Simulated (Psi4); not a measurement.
**Single-point calculation of GaH$_{2}$O$_{2}$**

- system: GaH$_{2}$O$_{2}$, multiplicity 2
- method: TPSSh/cc-pVTZ, UKS (Psi4 1.11)

The run did not end well. The geometry comes from this level: PBE0-D4/def2-TZVP.

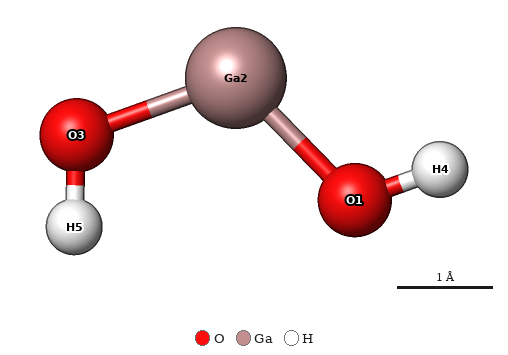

The structure as given in the input (ball-and-stick view, seen on its broad side; atoms are numbered from 1 in the order of the input). Sticks mark near contacts. Bond lengths as drawn: Ga–O 1.79 to 1.80 Å and H–O 0.96 Å.

**Input (calc.in)**
```
memory 1600 MB

molecule m {
  0 2
  O     -0.370600     0.021600    -1.274400
  Ga    -0.311700    -0.753800     0.353600
  O      0.618200     0.154900     1.591100
  H     -0.867400    -0.464600    -1.936500
  H      0.981500     0.968200     1.224700
  units angstrom
  symmetry c1
}

set basis cc-pVTZ
set reference uks
set scf_type df
set soscf true

energy_value, wavefunction = energy('tpssh', return_wfn=True)
print_variables()
```

Hardware: 1 thread of Intel Xeon (Sapphire Rapids), 16 GiB of memory available, shared host.

Run as:
```bash
psi4 -i calc.in -o calc.out -n 1
```

**What the program printed**
```
Psi4 1.11 release

   => Loading Basis Set <=

    Name: CC-PVTZ
    Role: ORBITAL
    Keyword: BASIS

         ---------------------------------------------------------
                                   SCF
                              UKS Reference
                        1 Threads,   1525 MiB Core
         ---------------------------------------------------------

  ==> Geometry <==

    Molecular point group: c1
    Full point group: C1

    Geometry (in Angstrom), charge = 0, multiplicity = 2:

       Center              X                  Y                   Z               Mass
    ------------   -----------------  -----------------  -----------------  -----------------
         O           -0.201469624960     0.494008013552    -1.553424663689    15.994914619570
         GA          -0.142569624960    -0.281391986448     0.074575336311    68.925573500000
         O            0.787330375040     0.627308013552     1.312075336311    15.994914619570
         H           -0.698269624960     0.007808013552    -2.215524663689     1.007825032230
         H            1.150630375040     1.440608013552     0.945675336311     1.007825032230

  Running in c1 symmetry.

  Rotational constants: A =      0.73279  B =      0.20838  C =      0.16224 [cm^-1]
  Rotational constants: A =  21968.43876  B =   6247.07589  C =   4863.93773 [MHz]
  Nuclear repulsion =  182.431292115847441

  Charge       = 0
  Multiplicity = 2
  Electrons    = 49
  Nalpha       = 25
  Nbeta        = 24

  ==> Algorithm <==

  SCF Algorithm Type is DF.
  DIIS enabled.
  MOM disabled.
  Fractional occupation disabled.
  Guess Type is SAD.
  Energy threshold   = 1.00e-06
  Density threshold  = 1.00e-06
  Integral threshold = 1.00e-12

  ==> Primary Basis <==

  Basis Set: CC-PVTZ
    Blend: CC-PVTZ
    Number of shells: 47
    Number of basis functions: 131
    Number of Cartesian functions: 149
    Spherical Harmonics?: true
    Max angular momentum: 3

  ==> DFT Potential <==

   => LibXC <=

    Version 7.1.2

   => Composite Functional: TPSSH <=

    TPSSh Hyb-GGA Exchange-Correlation Functional

    Deriv               =              1
    GGA                 =           TRUE
    Meta                =           TRUE

    Exchange Hybrid     =           TRUE
    MP2 Hybrid          =          FALSE

   => Exchange Functionals <=

    0.9000   Tao, Perdew, Staroverov & Scuseria

   => Exact (HF) Exchange <=

    0.1000               HF

   => Correlation Functionals <=

    1.0000   Tao, Perdew, Staroverov & Scuseria

   => LibXC Density Thresholds  <==

    XC_HYB_MGGA_XC_TPSSH:  1.00E-15

   => Molecular Quadrature <=

    Radial Scheme          =       TREUTLER
    Pruning Scheme         =           NONE
    Nuclear Scheme         =       TREUTLER

    Blocking Scheme        =         OCTREE
    BS radius alpha        =              1
    Pruning alpha          =              1
    Radial Points          =             75
    Spherical Points       =            302
    Total Points           =         109378
    Total Blocks           =            876
    Max Points             =            256
    Max Functions          =            131
    Weights Tolerance      =       1.00E-15

   => Loading Basis Set <=

    Name: (CC-PVTZ AUX)
    Role: JKFIT
    Keyword: DF_BASIS_SCF

  ==> Integral Setup <==

  DFHelper Memory: AOs need 0.058 GiB; user supplied 0.303 GiB.
  SCF_SUBTYPE=INCORE selected. In-core MEM_DF algorithm will be used.
  Using in-core AOs.

  ==> MemDFJK: Density-Fitted J/K Matrices <==

    J tasked:                   Yes
    K tasked:                   Yes
    wK tasked:                   No
    Memory [MiB]:               309
    Algorithm:                 Core
    Schwarz Cutoff:           1E-12
    Mask sparsity (%):       2.6339
    Fitting Condition:        1E-10

   => Auxiliary Basis Set <=

  Basis Set: (CC-PVTZ AUX)
    Blend: CC-PVTZ-JKFIT
    Number of shells: 121
    Number of basis functions: 425
    Number of Cartesian functions: 531
    Spherical Harmonics?: true
    Max angular momentum: 4

  Cached 100.0% of DFT collocation blocks in 0.815 [GiB].

  Minimum eigenvalue in the overlap matrix is 1.9271330511E-03.
  Reciprocal condition number of the overlap matrix is 3.8558617119E-04.
    Using symmetric orthogonalization.

  ==> Pre-Iterations <==

  SCF Guess: Superposition of Atomic Densities via on-the-fly atomic UHF (no occupation information).

   -------------------------
    Irrep   Nso     Nmo
   -------------------------
     A        131     131
   -------------------------
    Total     131     131
   -------------------------

  ==> Iterations <==

                           Total Energy        Delta E     RMS |[F,P]|

   @DF-UKS iter SAD: -2072.91777278705649   -2.07292e+03   0.00000e+00
   @DF-UKS iter   1: -2075.35831505818169   -2.44054e+00   1.53597e-02 DIIS/ADIIS
   @DF-UKS iter   2: -2051.79647646725607    2.35618e+01   7.55632e-02 DIIS/ADIIS
   @DF-UKS iter   3: -2075.98098847203755   -2.41845e+01   1.25551e-02 DIIS/ADIIS
   @DF-UKS iter   4: -2076.53263244457230   -5.51644e-01   3.27507e-03 DIIS/ADIIS

RuntimeError:
Fatal Error: Vx: UKS does not support rotated V builds for MGGA's

Printing out the relevant lines from the Psithon --> Python processed input file:
    core.IO.set_default_namespace("m")
    core.set_global_option("BASIS", "cc-pVTZ")
    core.set_global_option("REFERENCE", "uks")
    core.set_global_option("SCF_TYPE", "df")
    core.set_global_option("SOSCF", "true")
--> energy_value, wavefunction = energy('tpssh', return_wfn=True)
    print_variables()

!----------------------------------------------------------------------------------!
!                                                                                  !
! Fatal Error: Vx: UKS does not support rotated V builds for MGGA's                !
!                                                                                  !
!----------------------------------------------------------------------------------!

    Psi4 run time: 0:00:12.20
```

**What the run reported**

- outcome: ended with an error
- wall time: 14 s
- peak memory: 1.5 GiB

**What went wrong**

The run ended with an error: “Fatal Error: Vx: UKS does not support rotated V builds for MGGA's”
